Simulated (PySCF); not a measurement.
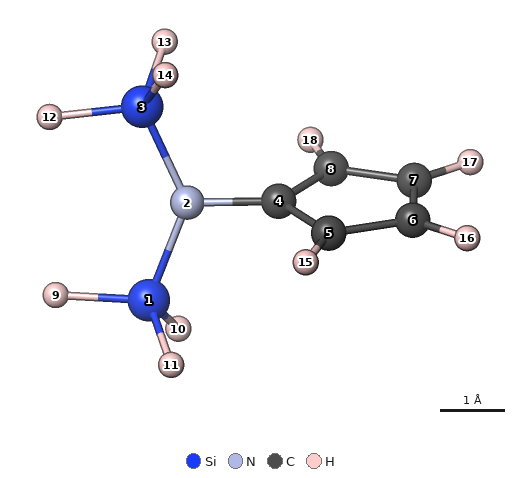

**Figure 1.** The structure as given in the input (ball-and-stick view, seen on its broad side; atoms are numbered from 1 in the order of the input).

Run report: C₅H₁₀NSi₂ (charge −1), spin–spin coupling calculation

The run: spin–spin coupling calculation of C₅H₁₀NSi₂, charge −1. Method and program: BHandHLYP/pcSseg-0 indirect spin-spin coupling, non-relativistic, gas phase (PySCF 2.14.0).

The run did not end well. The geometry comes from this level: GFN2-xTB.

Log
```
final grid: 144608 points
cycle   1  E = -828.7729628901  dE =  1.341e+00  |g| = 4.883e-01  |ddm| = 4.491e+00
cycle   2  E = -828.8076682514  dE = -3.471e-02  |g| = 4.019e-01  |ddm| = 1.358e+00
cycle   3  E = -828.8145849133  dE = -6.917e-03  |g| = 3.872e-01  |ddm| = 1.015e+00
cycle   4  E = -828.8101978500  dE =  4.387e-03  |g| = 4.083e-01  |ddm| = 9.636e-01
cycle   5  E = -828.8007996808  dE =  9.398e-03  |g| = 4.747e-01  |ddm| = 1.040e+00
cycle   6  E = -828.7717646477  dE =  2.904e-02  |g| = 5.774e-01  |ddm| = 1.297e+00
cycle   7  E = -828.7327628137  dE =  3.900e-02  |g| = 7.390e-01  |ddm| = 1.572e+00
cycle   8  E = -828.6247691120  dE =  1.080e-01  |g| = 9.621e-01  |ddm| = 2.231e+00
cycle   9  E = -828.4886348889  dE =  1.361e-01  |g| = 1.292e+00  |ddm| = 2.770e+00
cycle  10  E = -827.9934529946  dE =  4.952e-01  |g| = 1.802e+00  |ddm| = 4.562e+00
[... 78 cycles left out ...]
cycle  89  E = -515.9507938539  dE = -1.108e+02  |g| = 5.877e+00  |ddm| = 2.923e+02
cycle  90  E = -405.1323603634  dE =  1.108e+02  |g| = 7.720e+00  |ddm| = 2.923e+02
cycle  91  E = -515.9507938539  dE = -1.108e+02  |g| = 5.877e+00  |ddm| = 2.923e+02
cycle  92  E = -405.1323603634  dE =  1.108e+02  |g| = 7.720e+00  |ddm| = 2.923e+02
cycle  93  E = -515.9507938539  dE = -1.108e+02  |g| = 5.877e+00  |ddm| = 2.923e+02
cycle  94  E = -405.1323603634  dE =  1.108e+02  |g| = 7.720e+00  |ddm| = 2.923e+02
cycle  95  E = -515.9507938539  dE = -1.108e+02  |g| = 5.877e+00  |ddm| = 2.923e+02
cycle  96  E = -405.1323603634  dE =  1.108e+02  |g| = 7.720e+00  |ddm| = 2.923e+02
cycle  97  E = -515.9507938539  dE = -1.108e+02  |g| = 5.877e+00  |ddm| = 2.923e+02
cycle  98  E = -405.1323603634  dE =  1.108e+02  |g| = 7.720e+00  |ddm| = 2.923e+02
SCF not converged, last energy = -405.1323603634
```

This output came from the following input.

Input
```
{"job": {"kind": "j", "xc": "BHandHLYP", "basis": "pcSseg-0", "scf": {"diis": false, "max_cycle": 98}}, "charge": -1, "multiplicity": 1}
Si    -1.539681    -1.632783    -0.643486
N     -1.057290    -0.135696     0.031126
Si    -1.890103     1.184889     0.730447
C      0.377747     0.056597    -0.038583
C      1.321132    -0.546934     0.793255
C      2.580146    -0.109978     0.386529
C      2.412382     0.759760    -0.691364
C      1.048371     0.864857    -0.956941
H     -3.011312    -1.726975    -0.549642
H     -1.163157    -1.743250    -2.062120
H     -0.979377    -2.787805     0.078663
H     -3.329699     0.855185     0.761337
H     -1.745571     2.433449    -0.039642
H     -1.445349     1.442911     2.109972
H      1.101435    -1.227769     1.605634
H      3.525519    -0.400364     0.829768
H      3.206114     1.263930    -1.230138
H      0.579931     1.456295    -1.733138
```

The first line tells a small driver script what to run in PySCF; the rest is the geometry in Å.

Launch command:
```bash
OMP_NUM_THREADS=1 python <driver script> task.json out
```

What the run reported

```csv
quantity,value
outcome,not converged
total energy,−405.132360 hartree
HOMO,−94.78 eV
LUMO,−85.55 eV
hardware,"1 CPU thread, shared host"
wall time,41 s
peak memory,0.67 GiB
```

Diagnosis

Some settings of this run were drawn to be unusual or wrong. The run did not converge. At least one of its steps failed, so the values that rest on that step are not results.

Hardware used: one thread of AMD EPYC 7B13. The machine was shared with other jobs.
